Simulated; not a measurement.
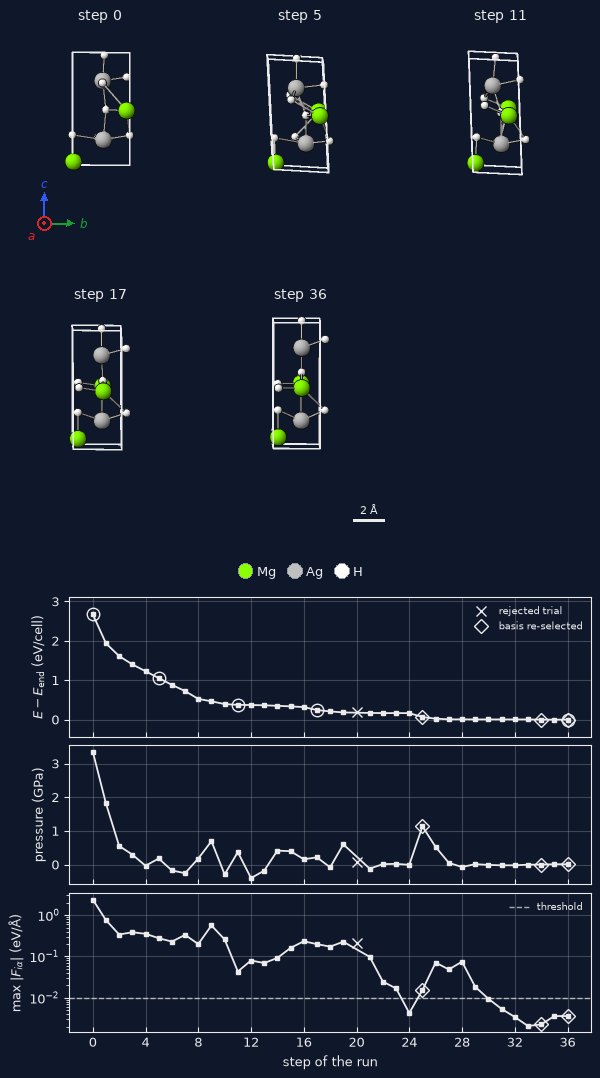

Frames of a relaxation of a crystal of MgAgH3 (built on the KZnF3-221 type type), marked on the history of the run. Style: ball-and-stick. Shown: the cell of the calculation, reduced to other axes, along the a axis. Lengths and directions refer to the drawn axes.

Case: shaken.

All numbers below come from DFT, PBEsol, plane waves, PAW. Settings: plane-wave cutoff 420 eV; k-point mesh 2 × 6 × 6; occupations fermi dirac; smearing width 0.05 eV; no spin polarisation; cell and atoms relaxed; force threshold 0.01 eV/Å; at most 120 steps.

**What happens along the run?**

Over 32 accepted moves (36 points after the start) the energy falls by 2.676 eV per cell of the calculation. The largest force component goes from 2.4 to 0.0036 eV/Å. The pressure goes from 3.35 to 0.01 GPa. The line search rejected the trial step at point 20 of the run, counted from 0. At 3 points the geometry stayed and the basis and grid were re-selected for the new cell (energy shift of 99.7 meV per cell of the calculation at most each time). An H atom moves most relative to the cell: 2.48 Å roughly along [0 −3 −2]. By element the largest moves are H 2.48 Å, Mg 1.24 Å, Ag 0.82 Å. The drawn cell changes as follows: a 3.727 → 4.752 Å (+27.5 %), b 3.780 → 3.082 Å (−18.5 %), c 7.415 → 8.306 Å (+12.0 %), α 90.4° → 90.0°, β 90.3° → 98.0°, γ 91.0° → 90.0°; the volume changes by +15.3 %. Near-neighbour distances that change, for instance: Ag–H 2.067 → 4.056 Å, Ag–H 1.671 → 3.588 Å, Ag–H 1.986 → 3.225 Å, H–Mg 2.836 → 1.798 Å. New near contacts form, among them: H–Mg (2.63 → 2.09 Å), H–Mg (2.72 → 2.01 Å), H–Mg (2.84 → 1.80 Å). Near contacts open, among them: Ag–H (1.67 → 3.59 Å), Ag–H (1.99 → 3.22 Å), Ag–H (2.07 → 4.06 Å). Bond angles that change, for instance: H–Ag–H 164.4° → 109.4°, Ag–H–Ag 164.4° → 109.4°, H–Ag–H 169.9° → 127.1°. The space group (tolerance 0.01 Å) goes from P1 (No. 1) to Pm (No. 6). Energy changes below include the shifts from bases selected anew. From step 0 to 5: an H atom moves most (0.88 Å), volume +2.0 %, energy −1.620 eV per cell of the calculation. From step 5 to 11: an H atom moves most (0.76 Å), volume −2.0 %, energy −0.680 eV per cell of the calculation. From step 11 to 17: an H atom moves most (0.82 Å), volume +6.2 %, energy −0.131 eV per cell of the calculation. From step 17 to 36: an H atom moves most (0.36 Å), volume +8.6 %, energy −0.244 eV per cell of the calculation.

```json
{"step": "0", "E − E(0), meV/atom": "0.00", "largest force component, eV/Å": "2.3890", "pressure, GPa": "3.35", "volume, Å³/atom": "10.444", "note": ""}
{"step": "1", "E − E(0), meV/atom": "-73.78", "largest force component, eV/Å": "0.7557", "pressure, GPa": "1.82", "volume, Å³/atom": "10.200", "note": ""}
{"step": "2", "E − E(0), meV/atom": "-106.25", "largest force component, eV/Å": "0.3396", "pressure, GPa": "0.56", "volume, Å³/atom": "10.295", "note": ""}
{"step": "3", "E − E(0), meV/atom": "-127.27", "largest force component, eV/Å": "0.3855", "pressure, GPa": "0.30", "volume, Å³/atom": "10.380", "note": ""}
{"step": "4", "E − E(0), meV/atom": "-144.66", "largest force component, eV/Å": "0.3538", "pressure, GPa": "-0.03", "volume, Å³/atom": "10.529", "note": ""}
{"step": "5", "E − E(0), meV/atom": "-162.03", "largest force component, eV/Å": "0.2768", "pressure, GPa": "0.18", "volume, Å³/atom": "10.656", "note": ""}
{"step": "6", "E − E(0), meV/atom": "-179.24", "largest force component, eV/Å": "0.2292", "pressure, GPa": "-0.17", "volume, Å³/atom": "10.807", "note": ""}
{"step": "7", "E − E(0), meV/atom": "-195.04", "largest force component, eV/Å": "0.3329", "pressure, GPa": "-0.25", "volume, Å³/atom": "10.787", "note": ""}
{"step": "8", "E − E(0), meV/atom": "-214.88", "largest force component, eV/Å": "0.1997", "pressure, GPa": "0.18", "volume, Å³/atom": "10.579", "note": ""}
{"step": "9", "E − E(0), meV/atom": "-221.00", "largest force component, eV/Å": "0.5622", "pressure, GPa": "0.70", "volume, Å³/atom": "10.410", "note": ""}
{"step": "10", "E − E(0), meV/atom": "-227.97", "largest force component, eV/Å": "0.2581", "pressure, GPa": "-0.29", "volume, Å³/atom": "10.571", "note": ""}
{"step": "11", "E − E(0), meV/atom": "-230.04", "largest force component, eV/Å": "0.0433", "pressure, GPa": "0.37", "volume, Å³/atom": "10.444", "note": ""}
{"step": "13", "E − E(0), meV/atom": "-231.06", "largest force component, eV/Å": "0.0694", "pressure, GPa": "-0.18", "volume, Å³/atom": "10.586", "note": ""}
{"step": "14", "E − E(0), meV/atom": "-232.44", "largest force component, eV/Å": "0.0921", "pressure, GPa": "0.42", "volume, Å³/atom": "10.632", "note": ""}
{"step": "15", "E − E(0), meV/atom": "-233.79", "largest force component, eV/Å": "0.1610", "pressure, GPa": "0.40", "volume, Å³/atom": "10.756", "note": ""}
{"step": "17", "E − E(0), meV/atom": "-243.16", "largest force component, eV/Å": "0.1986", "pressure, GPa": "0.22", "volume, Å³/atom": "11.091", "note": ""}
{"step": "18", "E − E(0), meV/atom": "-246.68", "largest force component, eV/Å": "0.1730", "pressure, GPa": "-0.08", "volume, Å³/atom": "11.200", "note": ""}
{"step": "20", "E − E(0), meV/atom": "-248.92", "largest force component, eV/Å": "0.2177", "pressure, GPa": "0.09", "volume, Å³/atom": "11.470", "note": "rejected"}
{"step": "21", "E − E(0), meV/atom": "-250.52", "largest force component, eV/Å": "0.0980", "pressure, GPa": "-0.12", "volume, Å³/atom": "11.530", "note": ""}
{"step": "22", "E − E(0), meV/atom": "-250.90", "largest force component, eV/Å": "0.0247", "pressure, GPa": "0.02", "volume, Å³/atom": "11.497", "note": ""}
{"step": "24", "E − E(0), meV/atom": "-250.94", "largest force component, eV/Å": "0.0043", "pressure, GPa": "-0.01", "volume, Å³/atom": "11.511", "note": ""}
{"step": "25", "E − E(0), meV/atom": "-260.91", "largest force component, eV/Å": "0.0154", "pressure, GPa": "1.13", "volume, Å³/atom": "11.511", "note": "same geometry, new basis"}
{"step": "26", "E − E(0), meV/atom": "-265.03", "largest force component, eV/Å": "0.0711", "pressure, GPa": "0.52", "volume, Å³/atom": "11.769", "note": ""}
{"step": "28", "E − E(0), meV/atom": "-266.80", "largest force component, eV/Å": "0.0749", "pressure, GPa": "-0.07", "volume, Å³/atom": "12.100", "note": ""}
{"step": "29", "E − E(0), meV/atom": "-266.96", "largest force component, eV/Å": "0.0185", "pressure, GPa": "0.02", "volume, Å³/atom": "12.085", "note": ""}
{"step": "31", "E − E(0), meV/atom": "-266.99", "largest force component, eV/Å": "0.0054", "pressure, GPa": "-0.02", "volume, Å³/atom": "12.076", "note": ""}
{"step": "32", "E − E(0), meV/atom": "-267.01", "largest force component, eV/Å": "0.0034", "pressure, GPa": "-0.02", "volume, Å³/atom": "12.069", "note": ""}
{"step": "33", "E − E(0), meV/atom": "-267.02", "largest force component, eV/Å": "0.0021", "pressure, GPa": "0.00", "volume, Å³/atom": "12.054", "note": ""}
{"step": "35", "E − E(0), meV/atom": "-267.56", "largest force component, eV/Å": "0.0036", "pressure, GPa": "0.01", "volume, Å³/atom": "12.045", "note": ""}
{"step": "36", "E − E(0), meV/atom": "-267.55", "largest force component, eV/Å": "0.0036", "pressure, GPa": "0.01", "volume, Å³/atom": "12.045", "note": "same geometry, new basis"}
```

Timing: the PBEsol relaxation behind this (10 atoms in its input) took 5.3 min (wall time) on 2 threads of Arm Neoverse V2, with a peak memory of 0.46 GiB. The command was `dft run input.yaml --threads 2 --pin off --max-ram 2211MiB --backend cpu --events-out ev --progress --plain --runs-dir out`. The host was shared, and the program was a development build.
